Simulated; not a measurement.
Consider C2H6BClMg.

```xyz
11

C     1.1259   -0.3617   -1.2149
C     2.1304   -0.6765   -2.0619
B     1.1832   -0.4550    0.3969
Cl    2.0505   -4.6134   -0.5206
Mg    1.6603   -2.4611   -0.2740
H     2.3294   -0.8808    0.7292
H     0.9185    0.5425    1.0272
H     0.1679   -0.0880   -1.6800
H     0.3531   -1.3387    0.7635
H     2.0279   -0.6545   -3.1518
H     3.1432   -0.9026   -1.6883
```

Geometry: PBE0-D3(BJ)/def2-SVP.

Theory: isolated molecule in a Gaussian basis; Kohn-Sham density functional theory, functional PBE0.

**What will maps of the electron density and electron localisation function show?**

C–C (1.35 Å): ρ at the midpoint is about 2.3 e/Å³; the ELF peaks at about 0.95 between the atoms; localised, covalent bonding.
C–B (1.62 Å): the density is about 1.3 e/Å³ at the midpoint; the ELF peaks at about 0.95 between the atoms; a covalent bond.
C–H (1.09 Å): the density is about 2.1 e/Å³ at the midpoint; the ELF climbs to about 1 towards the hydrogen, as it does in any bond to H; a covalent bond by its length.

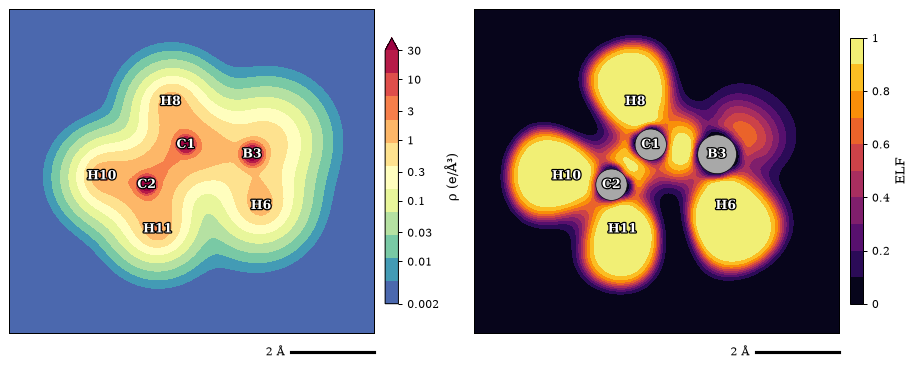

Computed electron density and electron localisation function on the plane of atoms H10, C2 and H11, in this order. Grey discs cover the atomic cores in the ELF map. 

Run time: the run behind this (11 atoms in its input) took 11 s (wall time) on 2 threads of Arm Neoverse V1. Command: `dft run input.yaml --threads 2 --pin off --max-ram 4350MiB --events-out events.jsonl --progress --plain --runs-dir runs`. The host was shared, so the time is rough. The program was a development build.
